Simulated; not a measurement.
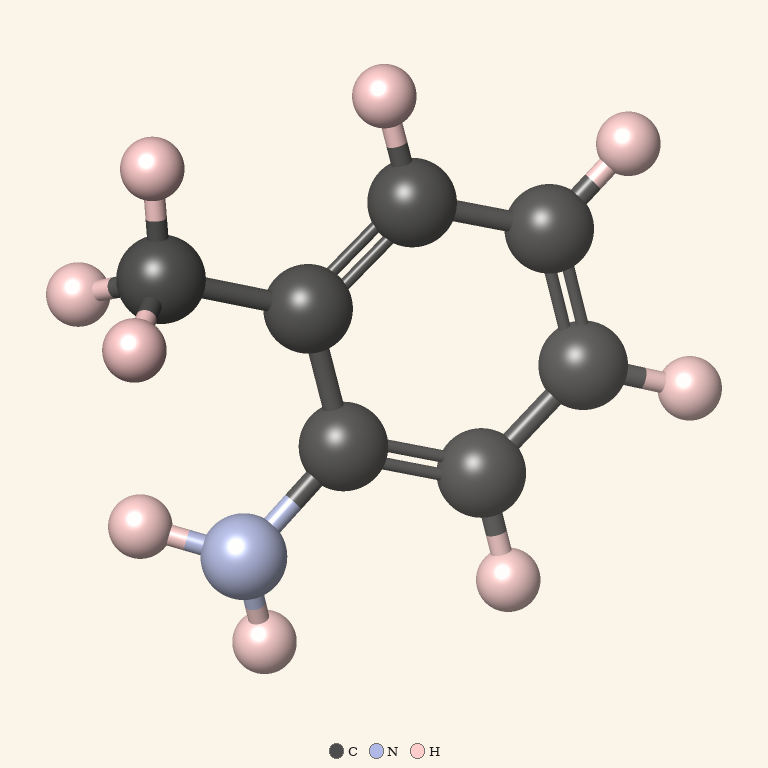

The picture shows the input geometry.

The calculation was set up as follows.

```yaml
crystal:
  periodic: [false, false, false]
  atoms:
    - {symbol: C, position_ang: [1.328430, -1.358077, 0.954882]}
    - {symbol: C, position_ang: [0.595054, -0.327519, 0.156549]}
    - {symbol: C, position_ang: [1.261048, 0.510158, -0.726781]}
    - {symbol: C, position_ang: [0.592223, 1.461964, -1.481701]}
    - {symbol: C, position_ang: [-0.782132, 1.580522, -1.347791]}
    - {symbol: C, position_ang: [-1.469337, 0.760217, -0.470829]}
    - {symbol: C, position_ang: [-0.796264, -0.196683, 0.287458]}
    - {symbol: N, position_ang: [-1.499870, -1.055646, 1.119612]}
    - {symbol: H, position_ang: [1.244515, -1.176856, 2.033682]}
    - {symbol: H, position_ang: [2.390643, -1.357447, 0.709196]}
    - {symbol: H, position_ang: [0.938406, -2.363741, 0.765948]}
    - {symbol: H, position_ang: [2.337372, 0.407062, -0.824369]}
    - {symbol: H, position_ang: [1.138080, 2.101412, -2.164611]}
    - {symbol: H, position_ang: [-1.326749, 2.317478, -1.927231]}
    - {symbol: H, position_ang: [-2.546092, 0.855183, -0.368657]}
    - {symbol: H, position_ang: [-2.418812, -0.737358, 1.379795]}
    - {symbol: H, position_ang: [-0.986536, -1.420649, 1.904849]}
basis:
  gaussian: {orbitals: def2-SVP}
hamiltonian: {xc: {name: PBE}, dispersion: d3bj}
md: {timestep: 1 fs, n_steps: 50, ensemble: nve, temperature: 700, initial_velocities: maxwell_boltzmann, seed: 0}
```

It was started with:

```sh
dft run in.yaml --threads 2 --pin off --events-out ev --progress --plain --max-ram 32768MiB --backend cpu
```

Result (its end):

```
mean field -8877.33076716 eV, -326.2358884220 hartree, gradient 1.2e-5 eV, S^2 0.000000; 1 other end points of the search recorded, 0 dependent functions left out
the calculation of the forces begins
reference -8877.33080441 eV, -326.2358897912 hartree; 29, 29 occupied and 128, 128 virtual orbitals, 1800 factors
md step    50: t =    50.00 fs  T =   347.2 K  F+E_penalty+E_count = -8877.79379734 eV  E_kin = 0.673155 eV  conserved = -8877.12064262 eV  (53 SCF iters, 3 dispersion substeps)
Total energy: -8877.79383460 eV, -326.2529058368 hartree
Atom 0 at     1.291972    -1.392967     0.863205 Å, force     2.754938    -1.983203     1.112586 eV/Å
Atom 1 at     0.612409    -0.320117     0.188591 Å, force     0.035035     0.585609    -1.047653 eV/Å
Atom 2 at     1.301674     0.495060    -0.725271 Å, force    -0.780319     0.443659     1.137365 eV/Å
Atom 3 at     0.603547     1.527621    -1.334973 Å, force    -0.530423     0.156094    -0.990973 eV/Å
Atom 4 at    -0.833040     1.599066    -1.378751 Å, force     0.415710     0.269547    -0.964142 eV/Å
Atom 5 at    -1.493493     0.632243    -0.623358 Å, force    -0.394927    -0.057912     0.753201 eV/Å
Atom 6 at    -0.759446    -0.177494     0.292103 Å, force    -2.300135    -0.440467     0.353060 eV/Å
Atom 7 at    -1.497898    -0.991660     1.215773 Å, force    -0.017009     0.650230     1.011673 eV/Å
Atom 8 at     1.858549    -1.070567     1.824741 Å, force    -0.856830    -0.504511    -0.848878 eV/Å
Atom 9 at     2.136069    -1.765186     0.173765 Å, force    -0.722369     0.283313     0.772183 eV/Å
Atom 10 at     0.648228    -2.294195     1.044798 Å, force     0.198749     0.468364     0.236180 eV/Å
Atom 11 at     2.393065     0.391359    -0.765344 Å, force     0.119405     0.122814    -0.303139 eV/Å
Atom 12 at     1.240703     2.172471    -1.913534 Å, force     0.102266     0.940245    -0.706598 eV/Å
Atom 13 at    -1.400594     2.326870    -2.094517 Å, force     0.998943    -1.115876     1.233777 eV/Å
Atom 14 at    -2.590473     0.432250    -0.613298 Å, force     0.297306     0.573643    -0.174504 eV/Å
Atom 15 at    -2.460659    -0.625396     1.438884 Å, force     0.987312    -0.246349    -0.577595 eV/Å
Atom 16 at    -1.017137    -1.031296     2.152154 Å, force    -0.307650    -0.145200    -0.996543 eV/Å
Dipole moment:    -0.103279    -0.004240     0.319593 e Å
```

Self-consistency was reached.

Run time: the calculation behind this (17 atoms in its input) took 2.4 min of wall time on 2 threads of AMD EPYC 7R13. The host was shared, so the time is rough. The program was a development build.
